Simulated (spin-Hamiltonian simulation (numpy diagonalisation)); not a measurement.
# Muon spin polarisation beside ¹H nuclei

Without an applied field, a muon's spin precesses in the fields of nearby nuclear moments. The curve is computed for a muon at rest with two ¹H nuclei 1.12 Å away that it sees at an angle of 106°, averaged over a powder.

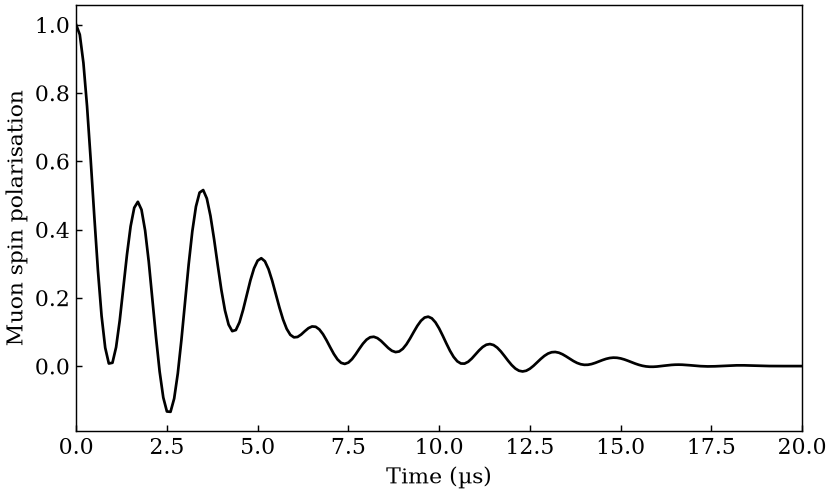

The polarisation first falls to 0.01 at 0.9 µs. The beat pattern contains several frequencies, the strongest near 0.60 and 0.53 MHz. They scale with the dipolar frequency (μ₀/4π) h γ_μ γ_n / r³, 0.271 MHz for the ¹H nuclei, and so with 1/r³: with all distances 1 % longer the oscillation would be about 3 % slower. For this arrangement of nuclei a share of 0.29 doesn't oscillate. The whole curve is multiplied by a slow Gaussian damping (0.18 µs⁻¹) that stands for all other nuclei, so it tends to zero at long times.
